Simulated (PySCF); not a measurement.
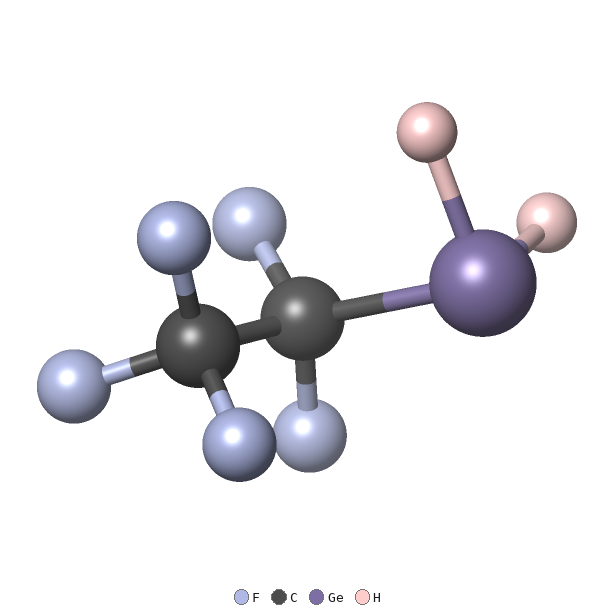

State: charge −1, singlet. The geometry was computed by an optimisation with GFN2-xTB. No frequency run is at hand to confirm it as a minimum. Method: B3LYP/def2-SVPD, gas phase (PySCF 2.14.0).

Estimate the HOMO energy (Kohn–Sham orbital).

Answer. −1.15 eV.

Give the mean static polarisability at this level.

Answer. 83.2 bohr³.

The geometry is semi-empirical. Around Ge such bond lengths and angles can be off by a tenth of an ångström or more and by several degrees, and values that hang on the shape move with them.

Time and hardware: the TDDFT B3LYP/def2-SVPD run behind this (10 atoms in its input) needed 39 s (wall time) on one thread (processor not recorded).
